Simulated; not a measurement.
# Simulated STM of W(100)-(2x1)-Br, hollow site, part 3 of 3

Wanted: filled- and empty-state images of W(100)-(2x1)-Br, hollow site.

Plane-wave DFT, PBE-D3(BJ), built-in PAW (the session's first sound run).

So far, work function, upper face (eV): step 2 (relaxation, PBE D3(BJ)) 4.12; step 3 (band densities for the images, PBE D3(BJ)) 4.13; step 4 (another functional: hamiltonian.xc = "lda") 4.43.

## (5) Another functional: hamiltonian.xc = "r2scan"

This step: plane-wave DFT, r2SCAN, built-in PAW; Tersoff-Hamann images, but for the change named below.

The geometry is kept and the functional is r2SCAN; other changes against the main runs: but for the change named below files, cutoff 420 → 500 and no dispersion term, which doesn't act on the electrons.

input.yaml

```yaml
crystal:
  lattice:
    - [6.32, 0.0, 0.0]
    - [0.0, 3.16, 0.0]
    - [0.0, 0.0, 25.1304408303]
  atoms:
    - { symbol: W, position: [0.0, 0.0, 0.3382352127] }
    - { symbol: W, position: [0.5, 0.0, 0.3382352127] }
    - { symbol: W, position: [0.25, 0.5, 0.4011071699] }
    - { symbol: W, position: [0.75, 0.5, 0.4011071699] }
    - { symbol: W, position: [-0.0048471205, 0.0, 0.463674017] }
    - { symbol: W, position: [0.5048471205, 0.0, 0.463674017] }
    - { symbol: W, position: [0.25, 0.5, 0.5236231979] }
    - { symbol: W, position: [0.75, 0.5, 0.5301615372] }
    - { symbol: W, position: [0.0273003135, 0.0, 0.5868819111] }
    - { symbol: W, position: [0.4726996865, 0.0, 0.5868819111] }
    - { symbol: Br, position: [0.25, 0.5, 0.6628118411] }
kpoints:
  mp_grid: { grid: [10, 20, 1] }
hamiltonian:
  xc: r2scan
scf:
  occupations: { method: fermi_dirac, width: 0.05 }
  convergence: { dr2_threshold: 1.0e-09 }
  n_extra_bands: 23
efield:
  axis: 3
  dipole_correction: true
  ramp_position: 0.97
  ramp_width: 0.06
output:
  band_densities: [{ e_range: [-0.4, 0] }, { e_range: [0, 0.4] }]
  write_potential: true
  write_density: true
  volumetric_format: npy
```

Launch:

```sh
> dft run input.yaml --threads 4 --pin off --max-ram 6144MiB --backend cpu --events-out ev --progress --plain --runs-dir out
```

Numbers of over 12 decimals in the logs are rounded to 6 here.

Output:

```text
[...]
Crystal: 11 atoms, lattice volume = 501.885 Å³
Basis set: ecut = 500 eV, 12739 PW (Γ), exchange–correlation on 192×96×768 points (64 copies of the dense FFT grid, shifted against one another)
Bands: 97, of which v1, the nominal top of the filled ones, is band 74 counted from 1 (73 counted from 0)
Symmetry: 4 space group operations
[...]
k-points: 66 of 200
[...]
SCF iter   1: F=—  HF=-106756.946696 eV  |F-HF|=—  |Δ(HF+E_count)|=         —  Δρ=7.40e-3  dr2=1.18e0  dr2_τ=4.86e-1  ethr=1.77e-3  p=0.026 e·Å  D=9.29e-3 V/Å  ΔV_dip=-0.23 eV  dr2_dipole=3.05e-1  V_vac-E_F(+/−)=4.21/4.45 eV  ⟨swp⟩=9.3  Hψ=31193  notcnv=0  defer=287
[...]
SCF iter  13: F=-106757.036836 eV  HF=-106757.036836 eV  |F-HF|=4.66e-10  |Δ(HF+E_count)|=   1.38e-9  Δρ=1.61e-7  dr2=2.71e-10  dr2_τ=2.58e-11  ethr=1.00e-12  p=0.004 e·Å  D=1.40e-3 V/Å  ΔV_dip=-0.04 eV  dr2_dipole=1.53e-15  V_vac-E_F(+/−)=4.15/4.19 eV  ⟨swp⟩=15.1  Hψ=23975  notcnv=0
SCF 1 converged in 13 iterations: F = -106757.036836 eV  dr2 = 2.71e-10
[...]
SCF converged after 13 iterations
Free energy (F): -106757.036836 eV
[...]
Internal energy: -106756.959472 eV  (E = F + TS)
E sigma→0 (E₀):  -106756.998154 eV
Entropy (-TS):   -0.077363 eV (-7.033 meV/atom)
Fermi energy:    4.852533 eV
Dipole field:    D = 0.001401 V/Å  (p = 0.003885 e·Å, saw-weighted, corrected)
Work function:   Φ+ = 4.1516 eV   Φ− = 4.1868 eV
[...]
--- Band table (eV; the first three rows and the last of 66) ---
  k-point 0: bands = [... 70 lower, 4.3677, 4.5822, 4.6531, 4.7930, 4.9180, 4.9388, 5.1149, 5.1858, ... 19 higher]
  k-point 1: bands = [... 70 lower, 4.3679, 4.4830, 4.6605, 4.6729, 4.8652, 4.9711, 5.2602, 5.3988, ... 19 higher]
  k-point 2: bands = [... 70 lower, 4.3971, 4.4342, 4.4456, 4.8098, 4.9467, 5.0540, 5.1149, 5.4837, ... 19 higher]
  k-point 65: bands = [... 70 lower, 3.9211, 4.4272, 4.6441, 5.1756, 5.5871, 5.5954, 6.2006, 6.4949, ... 19 higher]
--- Band densities, each state counted as filled ---
  window                                       electrons  max residual (eV)  cut levels
  e_range: [-0.4, 0]                            3.500000             5.8e-6           0
  e_range: [0, 0.4]                             3.310000             4.5e-5           0
```

The job ended after 3.9 min (4 threads of Arm Neoverse V2, shared host; peak memory 5 GiB).

This step gave:

- energy at zero smearing: -106756.9982 eV
- work function, upper face: 4.152 eV
- work function, lower face: 4.187 eV
- dipole along the normal: 0.003885 e·Å
- decay constant at -0.4 V: 1.230 Å⁻¹
- decay constant at +0.4 V: 1.213 Å⁻¹
- step between the vacuum levels: -0.03520 eV

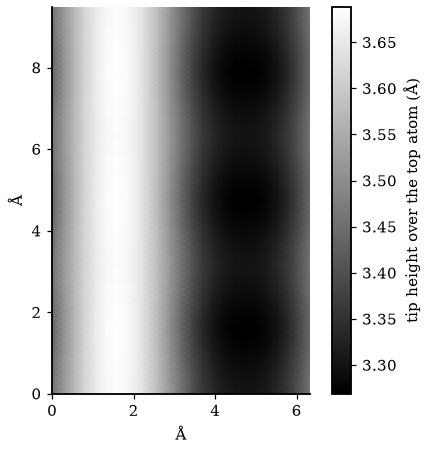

Tip height over the top atom over a1 and a2. Constant current at the density 3.490e-06 e/Å^3, sample bias -0.4 V. The cell is repeated, with its origin at the lower left corner.

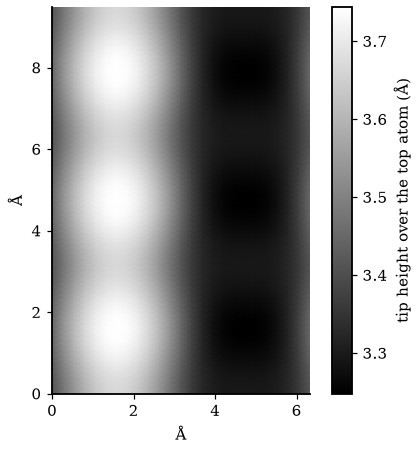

Tip height over the top atom over a1 and a2. Constant current at the density 2.829e-06 e/Å^3, sample bias +0.4 V. The cell is repeated, with its origin at the lower left corner.

The work function comes to 4.15 eV, +0.02 eV from the first level.

## (6) Varying the input

This step: plane-wave DFT, PBE-D3(BJ), built-in PAW; Tersoff-Hamann images.

A run with a changed input: it repeats the earlier run that gave the images with kpoints.mp_grid.grid from [10, 20, 1] to [3, 5, 1]; its output block differs too.

input.yaml: that of step 5 with these lines changed.

```diff
@@ -18,5 +18,6 @@
 kpoints:
-  mp_grid: { grid: [10, 20, 1] }
+  mp_grid: { grid: [3, 5, 1] }
 hamiltonian:
-  xc: r2scan
+  xc: pbe
+  dispersion: d3bj
 scf:
```

Output:

```text
[...]
Crystal: 11 atoms, lattice volume = 501.885 Å³
Basis set: ecut = 420 eV, 9837 PW (Γ)
Bands: 97, of which v1, the nominal top of the filled ones, is band 74 counted from 1 (73 counted from 0)
Symmetry: 4 space group operations
[...]
k-points: 6 of 15
[...]
SCF iter   1: F=—  HF=-106628.633235 eV  |F-HF|=—  |Δ(HF+E_count)|=         —  Δρ=6.67e-3  dr2=1.41e0  ethr=1.77e-3  p=0.026 e·Å  D=9.29e-3 V/Å  ΔV_dip=-0.23 eV  dr2_dipole=4.63e-1  V_vac-E_F(+/−)=4.09/4.32 eV  ⟨swp⟩=9.3  Hψ=2773  notcnv=0  defer=16
[...]
SCF iter  13: F=-106628.556570 eV  HF=-106628.556570 eV  |F-HF|=6.98e-10  |Δ(HF+E_count)|=   2.66e-9  Δρ=2.07e-7  dr2=8.53e-10  ethr=1.00e-12  p=0.007 e·Å  D=2.52e-3 V/Å  ΔV_dip=-0.06 eV  dr2_dipole=6.46e-11  V_vac-E_F(+/−)=4.16/4.23 eV  ⟨swp⟩=12.5  Hψ=2330  notcnv=0
SCF 1 converged in 13 iterations: F = -106628.556570 eV  dr2 = 8.53e-10
[...]
SCF converged after 13 iterations
Free energy (F): -106628.556570 eV
[...]
Internal energy: -106628.474930 eV  (E = F + TS)
E sigma→0 (E₀):  -106628.515750 eV
Entropy (-TS):   -0.081641 eV (-7.422 meV/atom)
Fermi energy:    4.878953 eV
Dipole field:    D = 0.002515 V/Å  (p = 0.006975 e·Å, saw-weighted, corrected)
Work function:   Φ+ = 4.1630 eV   Φ− = 4.2261 eV
[...]
--- Band table (eV; the first three rows and the last of 6) ---
  k-point 0: bands = [... 70 lower, 4.3994, 4.5770, 4.6699, 4.8600, 4.9477, 4.9950, 5.1684, 5.2577, ... 19 higher]
  k-point 1: bands = [... 70 lower, 4.3002, 4.3487, 4.5705, 4.7563, 5.1581, 5.3361, 5.5486, 5.6806, ... 19 higher]
  k-point 2: bands = [... 70 lower, 4.3665, 5.0537, 5.3863, 5.5793, 5.7338, 5.9476, 6.0397, 6.2642, ... 19 higher]
  k-point 5: bands = [... 70 lower, 4.3892, 4.7365, 4.8684, 5.1231, 5.3458, 5.6343, 5.7535, 5.9766, ... 19 higher]
--- Band densities, each state counted as filled ---
  window                                       electrons  max residual (eV)  cut levels
  e_range: [-0.4, 0]                            3.866667             2.3e-6           0
  e_range: [0, 0.4]                             3.200000             1.5e-5           0
```

The job ended after 12 s (4 threads; peak memory 1.3 GiB).

| quantity | this run | earlier run | difference |
| --- | --- | --- | --- |
| work function, upper face (eV) | 4.163 | 4.130 | 0.033 |
| work function, lower face (eV) | 4.226 | 4.223 | 0.0036 |
| dipole along the normal (e·Å) | 0.006975 | 0.01024 | -0.0033 |
| decay constant at -0.4 V (Å⁻¹) | 1.181 | 1.204 | -0.022 |
| corrugation at -0.4 V, setpoint from 3.5 Å (Å) | 0.4156 | 0.5041 | -0.088 |
| decay constant at +0.4 V (Å⁻¹) | 1.177 | 1.176 | 6.6e-4 |
| corrugation at +0.4 V, setpoint from 3.5 Å (Å) | 0.5522 | 0.6286 | -0.076 |

What moves beyond 0.01 in its unit (for the dipole 0.5 % and 5e-5 e·Å, for corrugations under 0.1 Å a tenth of their size): dipole along the normal (-0.00326 e·Å), corrugation at -0.4 V, setpoint from 3.5 Å (-0.0884 Å), corrugation at +0.4 V, setpoint from 3.5 Å (-0.0764 Å), work function, upper face (+0.0332 eV) and decay constant at -0.4 V (-0.0225 Å⁻¹).

The change shows in the results, which are not taken further.

## (7) The same run with other settings

Another changed input: it repeats the earlier run that gave the images with total_charge to -1; its output block differs too.

input.yaml: that of step 6 with these lines changed.

```diff
@@ -18,3 +18,3 @@
 kpoints:
-  mp_grid: { grid: [3, 5, 1] }
+  mp_grid: { grid: [10, 20, 1] }
 hamiltonian:
@@ -36 +36,2 @@
   volumetric_format: npy
+total_charge: -1
```

Output:

```text
Error: efield: with total_charge ≠ 0 without external_charges — the saw-weighted dipole of a charged cell depends on the ramp position (the isolated-slab reference a dipole correction restores does not exist for a charged slab), so the field energy is ill-defined under the jellium convention; neutralise the cell or drop the efield: block, which crystal.periodic lets a charged slab do
```

It took 0.02 s on 4 threads; peak memory 0.032 GiB.

The input was rejected at the start.

The program's message: “Error: efield: with total_charge ≠ 0 without external_charges — the saw-weighted dipole of a charged cell depends on the ramp position (the isolated-slab reference a dipole correction restores does no …”

## (8) What came out

| Quantity | Value |
| --- | --- |
| work function | 4.13 eV |
| filled states, sample bias -0.05 V, setpoint the mean density at 3.5 Å | corrugation 0.29 Å, highest over Br |
| filled states, sample bias -0.4 V, setpoint the mean density at 3.5 Å | corrugation 0.50 Å, highest over Br |
| filled states, sample bias -1.2 V, setpoint the mean density at 3.5 Å | corrugation 0.62 Å, highest over Br |
| empty states, sample bias +0.05 V, setpoint the mean density at 3.5 Å | corrugation 0.29 Å, highest over Br |
| empty states, sample bias +0.4 V, setpoint the mean density at 3.5 Å | corrugation 0.63 Å, highest over Br |
| empty states, sample bias +1.2 V, setpoint the mean density at 3.5 Å | corrugation 0.90 Å, highest over Br |

What this shows: The bright spots lie over Br in the filled states and over Br in the empty states, with corrugations from 0.29 to 0.90 Å. Between 3 and 5 Å the density falls as exp(−2κz) with κ from 1.11 to 1.22 Å⁻¹, so the current drops by a factor of 9.1 to 11 per ångström. Windows of 0.1 eV or less hold few states of the mesh, so their images are sensitive to sampling. The Tersoff-Hamann model takes an s-wave tip and leaves out forces between tip and sample. The in-plane cell was held at the value typed in, not relaxed. Spin-orbit coupling is left out, which matters for the bands of elements this heavy.

[Logs are printed without paths, hosts, clocks, repeated set-up lines and the standing remarks that a program may print on its own settings, such as how far it seeks lower states.]

[Hosts, paths, dates, database ids (printed as entryN), source tags and the programs' standing remarks are cut or masked in the printed files.]
